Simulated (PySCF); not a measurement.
# CH9Ge2NS: spin–spin coupling calculation

CH9Ge2NS, SMILES C[S][GeH2][NH][GeH3], computed with B97-2/6-311G** indirect spin-spin coupling, non-relativistic, gas phase (PySCF 2.14.0).

The geometry comes from this level: GFN2-xTB. It belongs to a series of runs on one base structure; here: B97-2/6-311G**; grid level 1. Figures and captions count atoms from 1; the log counts them from 0 in places.

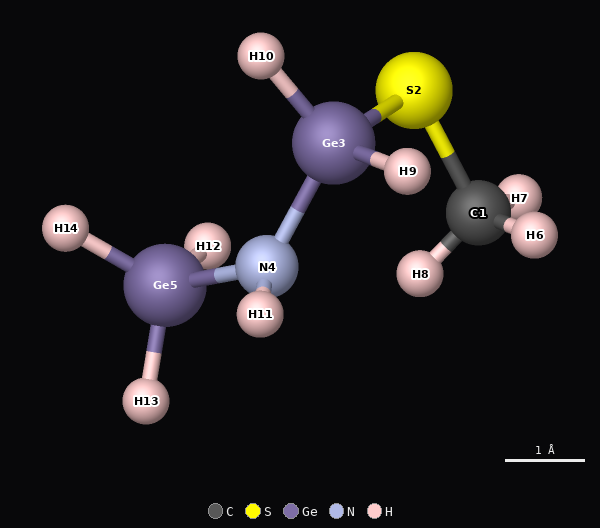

Figure 1. The input geometry (ball-and-stick view, seen at a tilt; atoms are numbered from 1 in the order of the input). Sticks mark near contacts. Bond lengths as drawn: C–H 1.08 to 1.09 Å, C–S 1.83 Å, Ge–H 1.49 to 1.52 Å, Ge–N 1.82 to 1.83 Å, Ge–S 2.19 Å and H–N 1.01 Å.

### Input
```
{"job": {"kind": "j", "xc": "B97-2", "basis": "6-311G**", "grid": 1}, "charge": 0, "multiplicity": 1}
C      2.035085    -1.035394     0.276187
S      1.671108    -0.067711    -1.229045
Ge     0.388894     1.480748    -0.351567
N     -0.858280     0.653771     0.707493
Ge    -2.095867    -0.563316     0.153043
H      2.591071    -0.425741     0.982613
H      2.636660    -1.880173    -0.041106
H      1.105252    -1.382771     0.719684
H      1.118813     2.408121     0.604145
H     -0.204859     2.279076    -1.491273
H     -1.161686     1.223913     1.482762
H     -1.354985    -1.652530    -0.547896
H     -2.751430    -1.063355     1.402393
H     -3.120454     0.024888    -0.774228
```

The first line tells a small driver script what to run in PySCF; the rest is the geometry in Å.

Command:
```bash
OMP_NUM_THREADS=1 python <driver script> task.json out
```

### Output
```
final grid: 53696 points
cycle   1  E = -4651.3978895635  dE = -3.582e+00  |g| = 2.138e+00  |ddm| = 2.933e+00
cycle   2  E = -4651.2568979430  dE =  1.410e-01  |g| = 1.597e+00  |ddm| = 1.309e+00
cycle   3  E = -4651.4521669918  dE = -1.953e-01  |g| = 7.152e-01  |ddm| = 1.193e+00
cycle   4  E = -4651.5205089150  dE = -6.834e-02  |g| = 1.832e-01  |ddm| = 5.043e-01
cycle   5  E = -4651.5267656594  dE = -6.257e-03  |g| = 2.623e-02  |ddm| = 1.598e-01
cycle   6  E = -4651.5269105667  dE = -1.449e-04  |g| = 7.027e-03  |ddm| = 2.745e-02
cycle   7  E = -4651.5269189310  dE = -8.364e-06  |g| = 1.556e-03  |ddm| = 6.607e-03
cycle   8  E = -4651.5269191883  dE = -2.573e-07  |g| = 3.737e-04  |ddm| = 1.029e-03
cycle   9  E = -4651.5269192146  dE = -2.632e-08  |g| = 7.799e-05  |ddm| = 4.087e-04
cycle  10  E = -4651.5269192164  dE = -1.739e-09  |g| = 2.083e-05  |ddm| = 1.154e-04
cycle  11  E = -4651.5269192165  dE = -1.000e-10  |g| = 7.953e-06  |ddm| = 2.939e-05
converged SCF energy = -4651.5269192165

Indirect spin-spin couplings (Hz)
  i      j    bonds     total        FC       PSO       DSO        SD
  0 C    1 S    1    -14.025   -15.940     1.865     0.049         -
  0 C    3 N    3     -1.468    -1.482     0.046    -0.032    -0.000
  0 C    5 H    1    129.300   127.740     0.684     0.876         -
  0 C    6 H    1    127.869   126.349     0.712     0.808         -
  0 C    7 H    1    131.512   129.996     0.568     0.947         -
  0 C    8 H    3      0.879     0.914     0.028    -0.063         -
  0 C    9 H    3      3.041     3.562     0.227    -0.748         -
  0 C   11 H    5      0.528     0.276    -0.131     0.383         -
  0 C   13 H    5     -0.351    -0.092     0.141    -0.400         -
  1 S    3 N    2     -0.406    -0.234    -0.055     0.003    -0.120
  1 S    5 H    2      1.001     0.648     0.350     0.002         -
  1 S    6 H    2      6.628     6.105     0.519     0.004         -
  1 S    7 H    2      0.985     0.536     0.429     0.020         -
  1 S    8 H    2      0.686     0.894    -0.037    -0.170         -
  1 S    9 H    2     11.269    11.485    -0.096    -0.119         -
  1 S   10 H    3      0.277     0.374     0.079    -0.177         -
  1 S   11 H    4      0.321     0.212    -0.012     0.121         -
  1 S   12 H    4      0.155     0.225     0.059    -0.129         -
  3 N    7 H    4     -0.327    -0.147     0.124    -0.308     0.005
  3 N    8 H    2     -7.796    -7.938     0.017     0.098     0.027
  3 N    9 H    2     -1.216    -1.451    -0.023     0.242     0.015
  3 N   10 H    1    -67.209   -63.211    -2.618    -0.821    -0.558
  3 N   11 H    2     -6.419    -6.535    -0.037     0.147     0.007
  3 N   12 H    2     -4.482    -4.605    -0.043     0.145     0.021
  3 N   13 H    2     -1.206    -1.389    -0.083     0.249     0.017
  5 H    6 H    2    -10.466   -10.778     2.550    -2.237         -
  5 H    7 H    2     -7.926    -8.486     2.373    -1.812         -
  5 H    8 H    4      1.289     0.607    -0.697     1.379         -
  5 H    9 H    4     -2.189    -0.266     0.933    -2.855         -
  5 H   11 H    6      0.294     0.026     0.400    -0.131         -
  5 H   12 H    6     -0.326     0.014     0.370    -0.709         -
  5 H   13 H    6     -0.892     0.082     0.716    -1.690         -
  6 H    7 H    2    -10.543   -10.966     2.448    -2.025         -
  6 H    8 H    4     -0.654    -0.172     0.840    -1.321         -
  6 H    9 H    4      1.711     2.947     1.026    -2.263         -
  6 H   10 H    5     -0.257     0.050     1.023    -1.330         -
  6 H   11 H    6      0.662    -0.028    -0.119     0.808         -
  6 H   12 H    6     -0.401    -0.012     0.440    -0.829         -
  6 H   13 H    6     -0.810     0.001     0.627    -1.439         -
  7 H    8 H    4     -0.441     0.014     0.276    -0.732         -
  7 H    9 H    4     -1.923    -0.084     0.871    -2.709         -
  7 H   10 H    5      0.481     0.129     0.323     0.029         -
  7 H   11 H    6      1.720     0.009    -1.599     3.310         -
  7 H   13 H    6     -1.451     0.042     0.491    -1.983         -
  8 H    9 H    2     17.519    20.615     1.168    -4.264         -
  8 H   10 H    3      1.441     0.786    -0.389     1.044         -
  8 H   11 H    4     -1.866    -0.292     0.855    -2.429         -
  8 H   12 H    4      0.532     1.581     0.712    -1.761         -
  8 H   13 H    4     -1.506    -0.074     0.780    -2.212         -
  9 H   10 H    3     -1.990    -0.761     1.014    -2.243         -
  9 H   11 H    4     -0.403     0.191     0.297    -0.891         -
  9 H   12 H    4     -1.599     0.021     0.857    -2.477         -
  9 H   13 H    4      0.961     0.287    -0.323     0.997         -
 10 H   11 H    3      5.515     7.721     2.024    -4.231         -
 10 H   12 H    3      1.957     1.600    -0.103     0.460         -
 10 H   13 H    3     -2.415    -1.379     0.930    -1.966         -
 11 H   12 H    2      3.793     7.364     1.383    -4.954         -
 11 H   13 H    2     11.718    14.950     1.270    -4.501         -
 12 H   13 H    2     10.742    14.162     1.377    -4.797         -
```

### Summary

| quantity | value |
| --- | --- |
| outcome | converged |
| total energy | −4651.526919 hartree |
| HOMO | −6.58 eV |
| LUMO | 0.09 eV |
| dipole moment | 1.97 D |
| hardware | 1 CPU thread, shared host |
| wall time | 40 s |
| peak memory | 0.96 GiB |

Settings chosen away from the usual ones: B97-2/6-311G**; grid level 1. Spin–orbit coupling is left out, which matters for the heavy atoms.

Hardware used: one thread of Arm Neoverse V2. The machine was shared with other jobs.
